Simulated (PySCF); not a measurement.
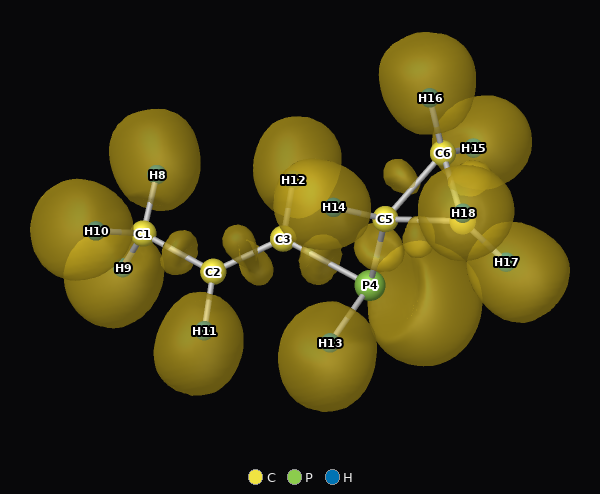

*C6H11P (SMILES C/C=C/PC1CC1). Isosurface of the electron localisation function at 0.85 (yellow), seen at an oblique angle. Only the valence region is drawn (cores and ρ < 0.01 e/Å³ removed).*

Geometry: GFN2-xTB.

Computed with PySCF 2.14.0, CAM-B3LYP/def2-SVPD, SCF density, gas phase.

```xyz
18

C     3.3338    0.4837   -0.6165
C     2.1576   -0.3965   -0.3610
C     1.1052   -0.0554    0.3707
P    -0.3026   -1.1339    0.7519
C    -1.6065   -0.1276   -0.0742
C    -2.4206    0.8104    0.7721
C    -3.0460   -0.4306    0.2282
H     3.2149    1.4486   -0.1300
H     4.2418    0.0103   -0.2433
H     3.4613    0.6392   -1.6877
H     2.2007   -1.3779   -0.8183
H     1.0636    0.9146    0.8549
H    -0.1077   -2.0117   -0.3242
H    -1.3622    0.1976   -1.0808
H    -2.2141    0.8480    1.8321
H    -2.7050    1.7630    0.3502
H    -3.2599   -1.2332    0.9186
H    -3.7632   -0.3423   -0.5745
```

**Identify the bonds, lone pairs and shells in this picture.**

The surface consists of five regions between bonded C–C atoms (shared pairs), two regions between bonded C–P atoms (shared pairs), eleven regions around hydrogen nuclei and one lobe on P, pointing away from the bonds (lone pairs).

Values along some short contacts:
C–C (1.33 Å): the ELF peaks at about 0.90 between the atoms; a multiple bond. C–P (1.81 Å): the ELF peaks at about 0.95 between the atoms (localised, covalent bonding).

Time and hardware: the TDDFT CAM-B3LYP/def2-SVPD run behind this (18 atoms in its input) took 64 s of wall time on one thread of Arm Neoverse V1, with a peak memory of 1.1 GiB. The host was shared, so the time is rough.
